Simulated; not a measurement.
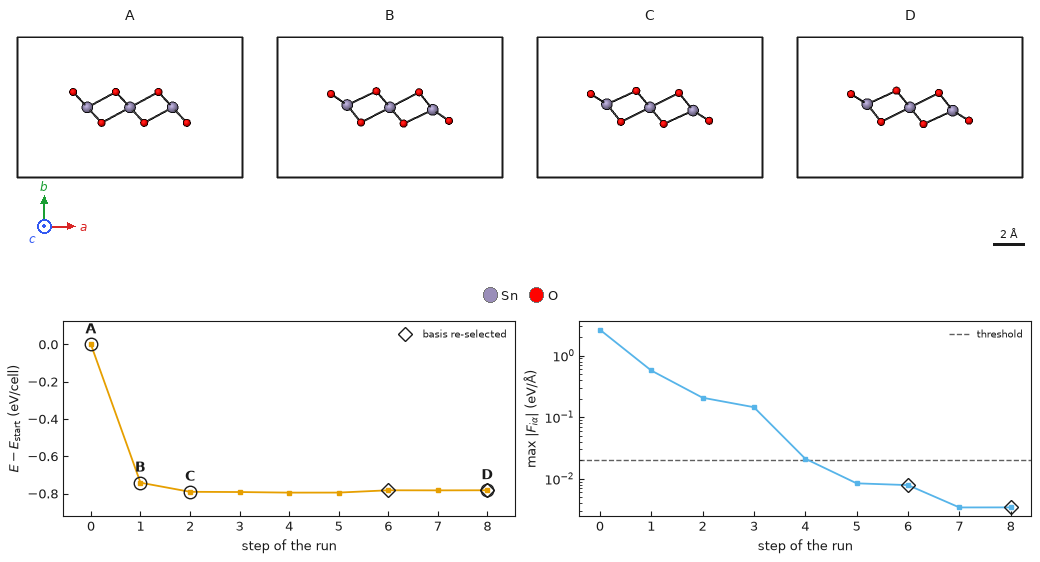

Frames of a relaxation of a wire of composition SnO2, marked on the history of the run. A ball-and-stick model of the 2 repeat of the cell, with the vacuum cut short, seen along the c axis.

Case: zigzag ribbon, 3 formula units a period, edge spins parallel.

Theory: DFT PBE, scalar-relativistic, plane waves, PAW. Settings: plane-wave cutoff 420 eV; k-point mesh 1 × 1 × 17; occupations gaussian; smearing width 0.05 eV; collinear spin; cell relaxed at fixed a, b, alpha, beta, gamma; force threshold 0.02 eV/Å; at most 45 steps.

> Describe the path.

After 6 accepted moves (8 points after the start) the energy has fallen by 0.782 eV per cell of the calculation. Largest force component: 2.6 eV/Å at the start, 0.0034 eV/Å at the end. The SCF was repeated twice at an unchanged geometry on a basis and grid sized afresh for the cell, which shifted the energy by 12.4 meV per cell of the calculation at most. The largest moves, 0.21 Å, are those of Sn atoms. Largest moves by element: Sn 0.21 Å, O 0.20 Å. Along the periodic axis the drawn cell goes c 6.455 → 6.275 Å (−2.8 %). Among the contacts that change: O–Sn 2.120 → 2.006 Å, O–Sn 2.120 → 2.155 Å, O–Sn 2.120 → 2.109 Å. Bond angles that change, for instance: O–Sn–O 180.0° → 166.0°, O–Sn–O 99.1° → 110.1°, Sn–O–Sn 99.1° → 93.4°. The program noted that the starting moments weren't kept. Cost: 77 s on 4 threads of Intel(R) Xeon(R) 6975P-C (Granite Rapids), on a shared host, peak memory 1.4 GiB. Energy changes below include the shifts from bases selected anew. From step 0 to 1: O atoms move most (0.19 Å), energy −0.741 eV per cell of the calculation. From step 1 to 2: Sn atoms move most (0.05 Å), energy −48.9 meV per cell of the calculation. From step 2 to 8: Sn atoms move most (0.02 Å), energy +8.3 meV per cell of the calculation.
